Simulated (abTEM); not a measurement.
# Rocking curve of the 001 reflection of MgI₂

MgI₂ (space group P3̄m1, No. 164), a = 4.216 Å and c = 7.797 Å. A beam of 300 keV electrons is tilted in steps through the Bragg condition of 001 (1.0 on the axis, a tilt of 1.26 mrad), in a multislice simulation (abTEM) with the atoms at rest. It is also turned 55 mrad off the zone axis [210], so that at the Bragg condition 83 % or more of the intensity stays in the row of reflections through the direct beam and 001.

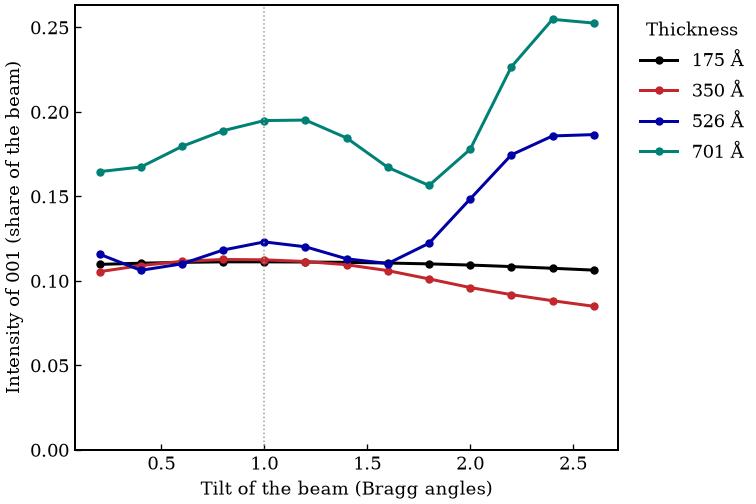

Behind 175 Å the curve is nearly flat, at about 11 %. Behind 701 Å the highest value shown is 25 %, at 2.4 and 2.6 Bragg angles. The potential includes the change by bonding. With free atoms alone the curve for 701 Å would differ by up to 2 % of its highest value; such differences let electron diffraction measure bonding.

Measured cost: 2.5 min on 1 thread of Intel Xeon at 2.80GHz (Skylake/Cascade Lake), shared host (abTEM, rocking curves, MgI2).
